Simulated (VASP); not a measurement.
# BAs: structure and properties in VASP, part 6 of 7

Aim: relax BAs with r2SCAN + rVV10, compute its properties on that cell and hold them against experiment. The start is a cell from a database of measured crystal structures.

VASP 6.6.1, plane waves and PAW; the level of theory is named at each step.

So far. Step 7 (Elastic constants (r2SCAN + rVV10)): B/G is 1.06, which by Pugh's rule of thumb (1.75) points to a brittle solid. The Zener ratio 2C44/(C11 - C12) is 1.43, where 1 means isotropic. With the density of 5.21 g/cm³ the Hill moduli give sound speeds of 7.92 km/s (longitudinal) and 5.12 km/s (transverse), and from their mean a Debye temperature of 700 K. The relaxed cell has a = 4.780 Å (conventional setting).

## 9. Independent-particle dielectric function (r2SCAN + rVV10)

Level of this step: r2SCAN with rVV10; plane waves and PAW (B, As) (VASP).

LOPTICS sums transitions from filled to empty bands. The mesh is finer than in the run before. NBANDS is raised for it.

The input, INCAR:

```
SYSTEM = BAs
PREC = Accurate
ENCUT = 420
EDIFF = 1E-06
NELM = 100
ISMEAR = 0
SIGMA = 0.05
LREAL = .FALSE.
ALGO = Normal
METAGGA = R2SCAN
LUSE_VDW = .TRUE.
IVDW_NL = 2
BPARAM = 11.95
CPARAM = 0.0093
LASPH = .TRUE.
NBANDS = 20
LORBIT = 11
LWAVE = .FALSE.
LCHARG = .FALSE.
KPAR = 2
LOPTICS = .TRUE.
NEDOS = 1500
CSHIFT = 0.1
```

The input, POSCAR:

```
BAs
1.0
    0.0000000000      2.3898420644      2.3898420644
    2.3898420644      0.0000000000      2.3898420644
    2.3898420644      2.3898420644      0.0000000000
B As
1 1
Direct
    0.0000000000      0.0000000000      0.0000000000
    0.2500000000      0.2500000000      0.2500000000
```

The input, KPOINTS:

```
Automatic mesh
0
Gamma
10 10 10
0 0 0
```

PAW data sets: B and As (PBE family, release 64).

Command:

```
$ mpirun -np 2 vasp_std
```

Log:

```text
[... set-up lines as in an earlier step ...]
 entering main loop
       N       E                     dE             d eps       ncg     rms          rms(c)
Total rVV10 correction in eV:      0.0897774    10.0781823
Total rVV10 correction in eV:      0.0897774    10.0781823
DAV:   1     0.113180201898E+01    0.11318E+01   -0.32569E+03  1880   0.313E+02
DAV:   2    -0.231790631720E+02   -0.24311E+02   -0.23439E+02  2444   0.777E+01
DAV:   3    -0.237348362844E+02   -0.55577E+00   -0.55360E+00  2244   0.957E+00
DAV:   4    -0.237357473547E+02   -0.91107E-03   -0.91103E-03  2188   0.429E-01
DAV:   5    -0.237357480821E+02   -0.72739E-06   -0.72711E-06  2240   0.131E-02    0.498E+00
Total rVV10 correction in eV:      0.0982388    10.0781822
Total rVV10 correction in eV:      0.0982388    10.0781822
DAV:   6    -0.221755173495E+02    0.15602E+01   -0.72084E-01  1968   0.268E+00    0.274E+00
Total rVV10 correction in eV:      0.1083863    10.0781822
Total rVV10 correction in eV:      0.1083863    10.0781822
DAV:   7    -0.221399075209E+02    0.35610E-01   -0.13607E-01  2136   0.120E+00    0.988E-01
Total rVV10 correction in eV:      0.1155726    10.0781822
Total rVV10 correction in eV:      0.1155726    10.0781822
DAV:   8    -0.221373830317E+02    0.25245E-02   -0.11738E-02  2092   0.499E-01    0.943E-02
Total rVV10 correction in eV:      0.1160018    10.0781822
Total rVV10 correction in eV:      0.1160018    10.0781822
DAV:   9    -0.221375263457E+02   -0.14331E-03   -0.68232E-04  2160   0.985E-02    0.446E-02
Total rVV10 correction in eV:      0.1162608    10.0781822
Total rVV10 correction in eV:      0.1162608    10.0781822
DAV:  10    -0.221375345734E+02   -0.82277E-05   -0.41593E-05  2084   0.268E-02    0.996E-03
Total rVV10 correction in eV:      0.1162285    10.0781822
Total rVV10 correction in eV:      0.1162285    10.0781822
DAV:  11    -0.221375330505E+02    0.15229E-05   -0.28862E-06  2340   0.650E-03    0.286E-03
Total rVV10 correction in eV:      0.1162534    10.0781822
Total rVV10 correction in eV:      0.1162534    10.0781822
DAV:  12    -0.221375336488E+02   -0.59833E-06   -0.87712E-08  1216   0.138E-03
Total rVV10 correction in eV:      0.1162504    10.0781822
Total rVV10 correction in eV:      0.1162504    10.0781822
Total rVV10 correction in eV:      0.1162497    10.0781822
Total rVV10 correction in eV:      0.1162497    10.0781822
   1 F= -.22137534E+02 E0= -.22137534E+02  d E =-.124505E-11
 optical routines
 imaginary and real dielectric function
 direction            1
 direction            2
 direction            3
```

Wall time 22 s (2 MPI ranks of Intel Xeon 6975P-C (Granite Rapids), shared host); peak memory 0.44 GiB; 42 s of CPU time.

From OUTCAR (step 9):

```text
   k-points           NKPTS =     47   k-points in BZ     NKDIM =     47   number of bands    NBANDS=     20

   NELECT =       8.0000    total number of electrons

 E-fermi :   6.2191

 k-point     1 :       0.0000    0.0000    0.0000
  band No.  band energies     occupation
      1     -10.1468      2.00000
      2       6.0067      2.00000
      3       6.0067      2.00000
      4       6.0067      2.00000
      5       9.4418      0.00000
      6       9.4418      0.00000
      7       9.4418      0.00000
      8      11.1323      0.00000
      9      16.2909      0.00000
    ...

  Total        0.0007486      0.0007486      0.0007486     -0.0000000      0.0000000      0.0000000
  in kB        0.0439341      0.0439341      0.0439341     -0.0000000      0.0000000      0.0000000
  external PRESSURE =       0.0439341 kB  Pullay stress =       0.0000000 kB

 POSITION                                       TOTAL-FORCE (eV/Angst)
 -----------------------------------------------------------------------------------
      0.00000      0.00000      0.00000        -0.000000      0.000000     -0.000000
      1.19492      1.19492      1.19492         0.000000     -0.000000      0.000000
 -----------------------------------------------------------------------------------
    total drift:                                0.000000      0.000000      0.000000

  FREE ENERGIE OF THE ION-ELECTRON SYSTEM (eV)
  ---------------------------------------------------
  free  energy   TOTEN  =       -22.1375336488 eV

  energy  without entropy=      -22.1375336488  energy(sigma->0) =      -22.13753365

 plasma frequency squared (from intraband transitions) (eV^2)
  --------------------------------------------------------------------------------------
       0.000       0.000      -0.000
       0.000       0.000      -0.000
      -0.000       0.000       0.000

[... 8 parts as in an earlier step ...]

[... 8 further parts left out ...]
```

These are independent-particle spectra without excitons or local fields, and fine structure depends on the mesh and on CSHIFT.

Numbers from this step:

- SCF cycles: 12
- bands: 20
- irreducible k-points: 47
- Fermi energy: 6.219 eV
- pressure: 0.004393 GPa

The imaginary dielectric function, xx has structure finer than the step of the table below, so its rows give means over 1 eV, whole bins alone (the curve runs from 0 to 25.0 eV). Peaks (eV: height): 4.8: 15.8, 5.9: 43.8, 7.4: 23.0.

Imaginary dielectric function, xx against photon energy; means over each step:

```tsv
photon energy (eV)	imaginary dielectric function, xx
1	0.0566
2	0.152
3	0.758
4	6.48
5	13.2
6	22.7
7	15.5
8	9.26
9	2.93
10	2.66
11	2.64
12	1.41
13	1.28
14	1.01
15	0.834
16	0.662
17	0.521
18	0.411
19	0.380
20	0.369
21	0.240
22	0.231
23	0.119
24	0.124
```

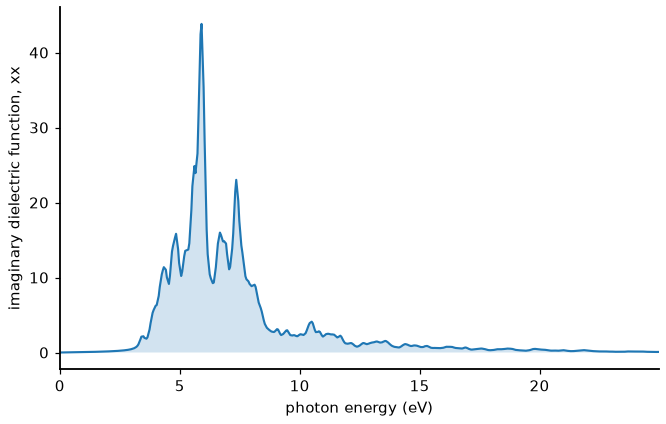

Imaginary dielectric function, xx, plotted against photon energy.

The real dielectric function, xx by photon energy:

```tsv
photon energy (eV)	real dielectric function, xx
0.0	9.41
2.5	11.5
5.0	11.5
7.5	-10.7
10.0	-2.55
12.5	-1.58
15.0	-1.15
17.5	-0.503
20.0	-0.234
22.5	0.00353
```

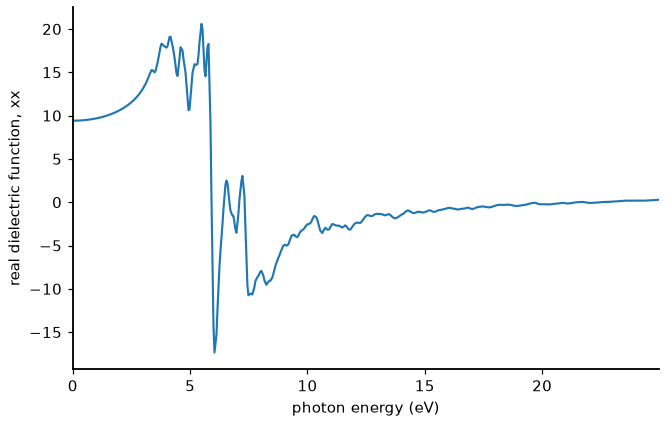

Real dielectric function, xx, plotted against photon energy.

Its static limit, 9.41, stands beside 9.08 from the response with local fields; local fields, the finite band count and the meshes make the difference. The mean of ε2 over directions passes 5 % of its top at 3.74 eV, against a least direct gap of 3.44 eV on this mesh, so the first direct transitions are weak, forbidden or few. The indirect gap (1.33 eV in the band run) doesn't show, since phonons are left out.

## 10. Band structure (r2SCAN + rVV10 + SOC)

This step: r2SCAN with rVV10, spin-orbit coupling; plane waves and PAW (B, As) (VASP 6.6.1).

The mesh alone shows little of the dispersion and can miss band extrema, so KPOINTS_OPT adds a path through the symmetry points after the self-consistent cycle. Spin-orbit coupling needs spinors and the noncollinear program, where each band holds one electron.

Edit INCAR of step 9 so:

```diff
@@ -15,3 +15,7 @@
 LASPH = .TRUE.
+LNONCOLLINEAR = .TRUE.
+MAGMOM = 0 0 0 0 0 0
 NBANDS = 20
+GGA_COMPAT = .FALSE.
+LSORBIT = .TRUE.
 LORBIT = 11
@@ -20,4 +24 @@
 KPAR = 2
-LOPTICS = .TRUE.
-NEDOS = 1500
-CSHIFT = 0.1
```

POSCAR is that of step 9.

The input, KPOINTS:

```
Automatic mesh
0
Gamma
6 6 6
0 0 0
```

The input, KPOINTS_OPT:

```
Line mode
16
Line-mode
Reciprocal
  0.00000000   0.00000000   0.00000000 GAMMA
  0.50000000   0.00000000   0.50000000 X

  0.50000000   0.00000000   0.50000000 X
  0.50000000   0.25000000   0.75000000 W

  0.50000000   0.25000000   0.75000000 W
  0.37500000   0.37500000   0.75000000 K

  0.37500000   0.37500000   0.75000000 K
  0.00000000   0.00000000   0.00000000 GAMMA

  0.00000000   0.00000000   0.00000000 GAMMA
  0.50000000   0.50000000   0.50000000 L

  0.50000000   0.50000000   0.50000000 L
  0.62500000   0.25000000   0.62500000 U

  0.62500000   0.25000000   0.62500000 U
  0.50000000   0.25000000   0.75000000 W

  0.50000000   0.25000000   0.75000000 W
  0.50000000   0.50000000   0.50000000 L

  0.50000000   0.50000000   0.50000000 L
  0.37500000   0.37500000   0.75000000 K

  0.62500000   0.25000000   0.62500000 U
  0.50000000   0.00000000   0.50000000 X
```

Command:

```
$ mpirun -np 2 vasp_ncl
```

Log:

```text
[... set-up lines as in an earlier step ...]
 entering main loop
       N       E                     dE             d eps       ncg     rms          rms(c)
Total rVV10 correction in eV:      0.0897774    10.0781823
Total rVV10 correction in eV:      0.0897774    10.0781823
DAV:   1     0.350881386855E+01    0.35088E+01   -0.29853E+03   880   0.617E+02
DAV:   2    -0.225683031208E+02   -0.26077E+02   -0.23883E+02  1192   0.124E+02
DAV:   3    -0.237251653857E+02   -0.11569E+01   -0.11457E+01  1056   0.225E+01
DAV:   4    -0.237295856376E+02   -0.44203E-02   -0.44189E-02  1060   0.161E+00
DAV:   5    -0.237295953479E+02   -0.97103E-05   -0.97101E-05  1008   0.811E-02    0.498E+00
Total rVV10 correction in eV:      0.0983154    10.0781822
Total rVV10 correction in eV:      0.0983154    10.0781822
DAV:   6    -0.221657259795E+02    0.15639E+01   -0.40259E-01   964   0.538E+00    0.280E+00
Total rVV10 correction in eV:      0.1086317    10.0781822
Total rVV10 correction in eV:      0.1086317    10.0781822
DAV:   7    -0.221322726363E+02    0.33453E-01   -0.12116E-01  1096   0.254E+00    0.957E-01
Total rVV10 correction in eV:      0.1157361    10.0781822
Total rVV10 correction in eV:      0.1157361    10.0781822
DAV:   8    -0.221287489453E+02    0.35237E-02   -0.10092E-02  1032   0.953E-01    0.870E-02
Total rVV10 correction in eV:      0.1161697    10.0781822
Total rVV10 correction in eV:      0.1161697    10.0781822
DAV:   9    -0.221288783364E+02   -0.12939E-03   -0.55370E-04  1032   0.176E-01    0.484E-02
Total rVV10 correction in eV:      0.1164140    10.0781822
Total rVV10 correction in eV:      0.1164140    10.0781822
DAV:  10    -0.221289162126E+02   -0.37876E-04   -0.29855E-05   972   0.487E-02    0.397E-02
Total rVV10 correction in eV:      0.1165461    10.0781822
Total rVV10 correction in eV:      0.1165461    10.0781822
DAV:  11    -0.221289230409E+02   -0.68283E-05   -0.71625E-06  1008   0.263E-02    0.114E-02
Total rVV10 correction in eV:      0.1165783    10.0781822
Total rVV10 correction in eV:      0.1165783    10.0781822
DAV:  12    -0.221289226487E+02    0.39219E-06   -0.40943E-07   852   0.678E-03
Total rVV10 correction in eV:      0.1165858    10.0781822
Total rVV10 correction in eV:      0.1165858    10.0781822
Total rVV10 correction in eV:      0.1165829    10.0781822
Total rVV10 correction in eV:      0.1165829    10.0781822
   1 F= -.22128923E+02 E0= -.22128923E+02  d E =-.248517E-11  mag=    -0.0000    -0.0000    -0.0000
 Start KPOINTS_OPT (optional k-point list driver)
k-point batch [1-22\160]
       N       E                     dE             ncg
DAV:   1     0.546164396387E+03   -0.34415E+04      880
DAV:   2    -0.363874826067E+02   -0.58255E+03     1208
DAV:   3    -0.595113188735E+02   -0.23124E+02     1100
DAV:   4    -0.595939535994E+02   -0.82635E-01     1072
DAV:   5    -0.595941402254E+02   -0.18663E-03     1084
DAV:   6    -0.595941409368E+02   -0.71142E-06      952
[...]
k-point batch [155-160\160]
       N       E                     dE             ncg
DAV:   1     0.501715087753E+04   -0.16899E+04      240
DAV:   2     0.485589536869E+04   -0.16126E+03      316
DAV:   3     0.485040776945E+04   -0.54876E+01      320
DAV:   4     0.485038938767E+04   -0.18382E-01      300
DAV:   5     0.485038934907E+04   -0.38599E-04      320
DAV:   6     0.485038934894E+04   -0.12831E-06      256
```

Run time: 82 s. Hardware: 2 MPI ranks; peak memory 0.58 GiB.

OUTCAR, selected parts (step 10):

```text
   k-points           NKPTS =     22   k-points in BZ     NKDIM =     22   number of bands    NBANDS=     20

   NELECT =       8.0000    total number of electrons

 E-fermi :   6.2935

 k-point     1 :       0.0000    0.0000    0.0000
  band No.  band energies     occupation
    ...
      4       5.8667      1.00000
      5       6.0787      1.00000
      6       6.0787      1.00000
      7       6.0787      1.00000
      8       6.0787      1.00000
      9       9.3132      0.00000
     10       9.3132      0.00000
     11       9.5145      0.00000
     12       9.5145      0.00000
     13       9.5145      0.00000
    ...

  Total        0.0087954      0.0087954      0.0087954     -0.0000000      0.0000000      0.0000000
  in kB        0.5162153      0.5162153      0.5162153     -0.0000000      0.0000000      0.0000000
  external PRESSURE =       0.5162153 kB  Pullay stress =       0.0000000 kB

  FREE ENERGIE OF THE ION-ELECTRON SYSTEM (eV)
  ---------------------------------------------------
  free  energy   TOTEN  =       -22.1289226487 eV

  energy  without entropy=      -22.1289226487  energy(sigma->0) =      -22.12892265

 Spin-Orbit-Coupling matrix elements
 Ion:    1  E_soc:     -0.0000075
 Ion:    2  E_soc:     -0.0203964

 magnetization (x)
# of ion       s       p       d       tot
------------------------------------------
    1        0.000  -0.000   0.000  -0.000
    2       -0.000   0.000   0.000   0.000
--------------------------------------------------
tot          0.000  -0.000   0.000  -0.000

 magnetization (y)
# of ion       s       p       d       tot
------------------------------------------
    1        0.000   0.000   0.000   0.000
    2        0.000  -0.000   0.000   0.000
--------------------------------------------------
tot          0.000   0.000   0.000   0.000

 magnetization (z)
# of ion       s       p       d       tot
------------------------------------------
    1       -0.000  -0.000   0.000  -0.000
    2        0.000   0.000   0.000   0.000
--------------------------------------------------
tot         -0.000  -0.000   0.000  -0.000

[... 7 parts as in an earlier step ...]

[... 10 further parts left out ...]
```

This step gave:

```yaml
irreducible_k_points: 22
free_energy_toten: -22.13 eV
fermi_energy: 6.293 eV
pressure: 0.05162 GPa
least_gap_on_mesh_and_path: 1.266 eV
least_direct_gap_on_mesh_and_path: 3.234 eV
conduction_bottom_at_k: 0.4, 0, 0.4
```

On-site spin-orbit energy by atom:

```tsv
atom	on-site spin-orbit energy (eV)
B1	0.0000
As2	-0.0204
```

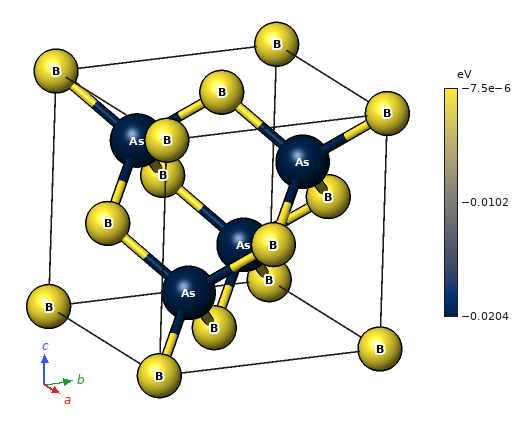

Atoms coloured by on-site spin-orbit energy. Bonds to atoms that aren't drawn are left out. Some periodic images of atoms are drawn too.

Electronic bands along the path, in eV, zero at the valence-band top; v1 is the highest filled band, c1 the lowest empty one:

```tsv
point	v4	v3	v2	v1	c1	c2	c3	c4
Γ	0.00	0.00	0.00	0.00	3.23	3.23	3.44	3.44
X	-4.44	-4.44	-4.31	-4.31	1.51	1.51	1.58	1.58
W	-5.89	-5.75	-5.51	-5.50	5.58	5.58	6.38	6.38
K	-6.34	-6.25	-3.76	-3.75	2.17	2.18	5.85	5.89
Γ	0.00	0.00	0.00	0.00	3.23	3.23	3.44	3.44
L	-2.08	-2.08	-1.93	-1.93	2.88	2.88	4.93	4.93
U	-6.34	-6.25	-3.76	-3.75	2.17	2.18	5.85	5.89
W	-5.89	-5.75	-5.51	-5.50	5.58	5.58	6.38	6.38
L	-2.08	-2.08	-1.93	-1.93	2.88	2.88	4.93	4.93
K	-6.34	-6.25	-3.76	-3.75	2.17	2.18	5.85	5.89
jump to U	-6.34	-6.25	-3.76	-3.75	2.17	2.18	5.85	5.89
X	-4.44	-4.44	-4.31	-4.31	1.51	1.51	1.58	1.58
```

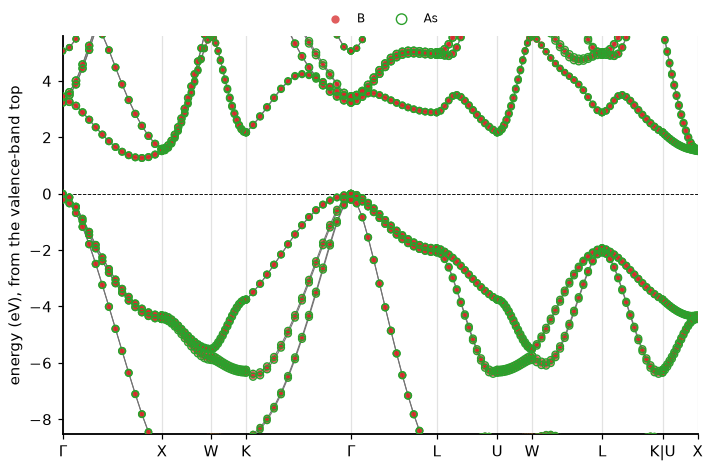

Electronic bands along the path; dots are coloured as in the legend, and their area grows with the weight.

The gap moves by -0.07 eV against r2SCAN with rVV10, which ran on another mesh.

## 11. A semilocal run for the hybrid's start

This step: r2SCAN; plane waves and PAW (B, As) (VASP 6.6.1).

A hybrid converges badly from random orbitals, so a cheap semilocal run writes a WAVECAR on the same mesh first.

The input, INCAR:

```
SYSTEM = BAs
PREC = Accurate
ENCUT = 420
EDIFF = 1E-05
NELM = 100
ISMEAR = 0
SIGMA = 0.05
LREAL = .FALSE.
ALGO = Normal
METAGGA = R2SCAN
LASPH = .TRUE.
NBANDS = 10
LORBIT = 11
LWAVE = .TRUE.
LCHARG = .FALSE.
KPAR = 2
```

POSCAR is that of step 10.

The input, KPOINTS:

```
Automatic mesh
0
Gamma
5 5 5
0 0 0
```

Command:

```
$ mpirun -np 2 vasp_std
```

Log:

```text
[banner, memory and clock lines left out]
running    2 mpi-ranks, on    1 nodes
 distrk:  each k-point on    1 cores,    2 groups
 distr:  one band on    1 cores,    1 groups

 POSCAR found type information on POSCAR B As
 POSCAR found :  2 types and       2 ions
 [... a notice as in an earlier step ...]

 LDA part: xc-table for (None), standard interpolation
 POSCAR, INCAR and KPOINTS ok, starting setup
 FFT: planning ... GRIDC
 FFT: planning ... GRID_SOFT
 FFT: planning ... GRID
 WAVECAR not read
 entering main loop
       N       E                     dE             d eps       ncg     rms          rms(c)
DAV:   1    -0.972231534228E+00   -0.97223E+00   -0.35674E+03   200   0.628E+02
DAV:   2    -0.232274386147E+02   -0.22255E+02   -0.21055E+02   290   0.102E+02
DAV:   3    -0.237979846525E+02   -0.57055E+00   -0.56988E+00   252   0.165E+01
DAV:   4    -0.237997332548E+02   -0.17486E-02   -0.17475E-02   232   0.993E-01
DAV:   5    -0.237997361138E+02   -0.28591E-05   -0.28590E-05   248   0.436E-02    0.499E+00
DAV:   6    -0.222344348126E+02    0.15653E+01   -0.99372E-01   216   0.542E+00    0.281E+00
DAV:   7    -0.222008339746E+02    0.33601E-01   -0.19212E-01   256   0.240E+00    0.972E-01
DAV:   8    -0.221982849075E+02    0.25491E-02   -0.16847E-02   236   0.995E-01    0.908E-02
DAV:   9    -0.221984744813E+02   -0.18957E-03   -0.34501E-04   232   0.146E-01    0.484E-02
DAV:  10    -0.221985409725E+02   -0.66491E-04   -0.36470E-05   228   0.588E-02    0.165E-02
DAV:  11    -0.221985423577E+02   -0.13852E-05   -0.62262E-06   210   0.224E-02
   1 F= -.22198542E+02 E0= -.22198542E+02  d E =-.695133E-17
 writing wavefunctions
```

It took 4.2 s on 2 MPI ranks; peak memory 0.25 GiB; 6.9 s of CPU time.

Parts of OUTCAR (step 11):

```text
   k-points           NKPTS =     10   k-points in BZ     NKDIM =     10   number of bands    NBANDS=     10

   NELECT =       8.0000    total number of electrons

 E-fermi :   6.3023

 k-point     1 :       0.0000    0.0000    0.0000
  band No.  band energies     occupation
      1     -10.1263      2.00000
      2       6.0185      2.00000
      3       6.0185      2.00000
      4       6.0185      2.00000
      5       9.4574      0.00000
      6       9.4574      0.00000
      7       9.4574      0.00000
      8      11.1512      0.00000
      9      16.3770      0.00000
    ...

  Total        0.1370660      0.1370660      0.1370660      0.0000000     -0.0000000     -0.0000000
  in kB        8.0445707      8.0445707      8.0445707      0.0000000     -0.0000000     -0.0000000
  external PRESSURE =       8.0445707 kB  Pullay stress =       0.0000000 kB

  FREE ENERGIE OF THE ION-ELECTRON SYSTEM (eV)
  ---------------------------------------------------
  free  energy   TOTEN  =       -22.1985423577 eV

  energy  without entropy=      -22.1985423577  energy(sigma->0) =      -22.19854236

[... 7 parts as in an earlier step ...]

[... 10 further parts left out ...]
```

A gap read on the k-mesh alone can miss the band edges.

This step gave:

```
SCF cycles                     : 11
bands                          : 10
irreducible k-points           : 10
free energy (TOTEN)            : -22.20 eV
Fermi energy                   : 6.302 eV
pressure                       : 0.8045 GPa
conduction bottom at k         : 0.4, 0.4, 0
gap on the k-mesh              : 1.366 eV
least direct gap on the k-mesh : 3.439 eV
```

[end of part 6 of 7]

[Lines on the potential files, build, host, timing and source positions are cut from VASP's logs without a mark.]

[Logs are printed without paths, hosts, clocks, repeated set-up lines and the standing remarks that a program may print on its own settings, such as how far it seeks lower states.]

[Hosts, paths, dates, database ids (printed as entryN), source tags and the programs' standing remarks are cut or masked in the printed files.]

[A measured line is paired with the nearest computed mode of its activity, which favours agreement.]

[In band tables of VASP the shares of atoms and orbitals are scaled to a sum of 1 inside the atoms' spheres.]
